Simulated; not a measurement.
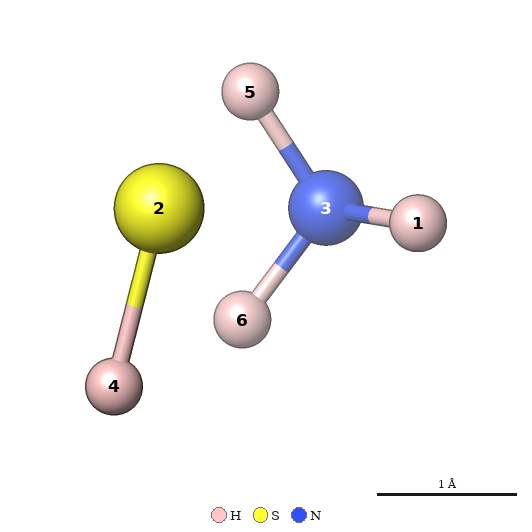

Orthographic view. Distant atoms are faded towards the background colour. The species is neutral and a spin doublet. The computed structure is the end point of a PBE0-D4/def2-TZVP optimisation.

Give the distance matrix in Å.

| atom | H1 | S2 | N3 | H4 | H5 | H6 |
| --- | --- | --- | --- | --- | --- | --- |
| H1 | 0.00 |  |  |  |  |  |
| S2 | 2.65 | 0.00 |  |  |  |  |
| N3 | 1.01 | 2.89 | 0.00 |  |  |  |
| H4 | 2.99 | 1.34 | 3.13 | 0.00 |  |  |
| H5 | 1.66 | 2.72 | 1.01 | 3.27 | 0.00 |  |
| H6 | 1.66 | 2.88 | 1.01 | 2.69 | 1.66 | 0.00 |

Time and hardware: the PBE0-D4/def2-TZVP run behind this (6 atoms in its input) took 21 s (wall time) on 2 threads (processor not recorded). The program was a development build.
